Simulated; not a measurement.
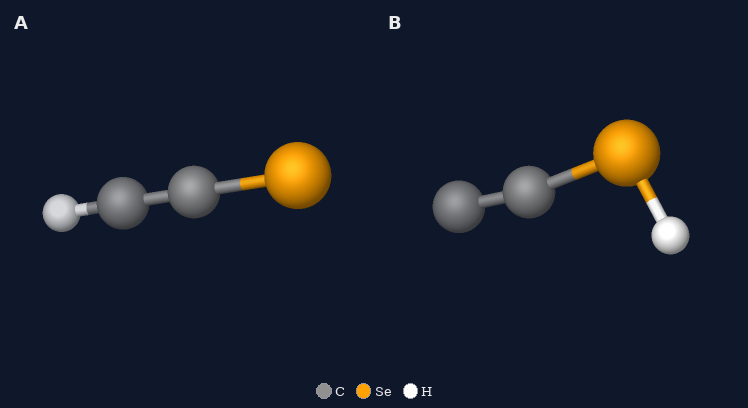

2 stationary structures of one formula. The species has charge −1 and is a spin singlet. Geometries: PBE-D4/def2-SVPD. Electronic energies: PBE-D4/def2-SVPD, without zero-point energy. No frequency run is at hand to confirm each as a minimum.

> Which structure is the most stable?

A is lowest (C∞v); B lies 2.016 eV above it.

Time and hardware: of two timed runs behind this (inputs of 4 atoms), the shorter took 9.5 s of wall time and the longer 64 s, on 2 threads of Arm Neoverse V1. The hosts were shared with other jobs. The program was a development build.
